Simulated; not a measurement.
# Screening of a field by eight layers of SiC(110)

Eight layers of SiC(110) in a weak electric field along the normal (PBE in the unnamed code), with the atoms held in place. The curve is the change of the local field over that of the applied one, averaged over planes and then over 1.5 Å along z; ticks mark the 8 atomic layers.

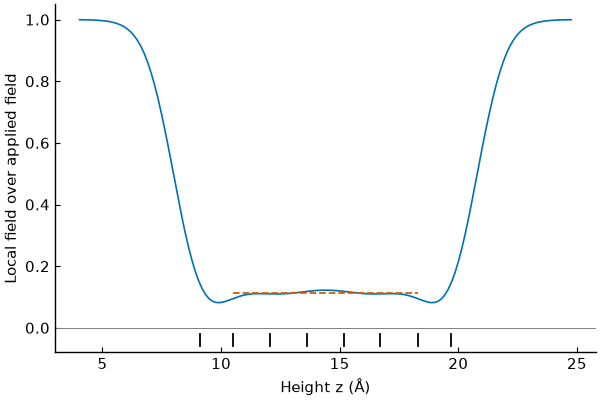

At the edges of the plot the field comes close to the applied one. In the middle it averages 0.11 of the applied field (dashed), whose inverse, about 9.0, is a rough figure for the permittivity of the interior across the layers, from the electrons alone since the atoms are held.

Values given without a source come from calculations.

Measured cost of this study's runs, whether or not they are used above (unnamed code, SCF, PBE, SiC, 16 atoms, k-mesh 8×6×1, cutoff 420 eV): 2 runs, 18 to 19 s each, on 4 threads of Arm Neoverse V1, shared host.
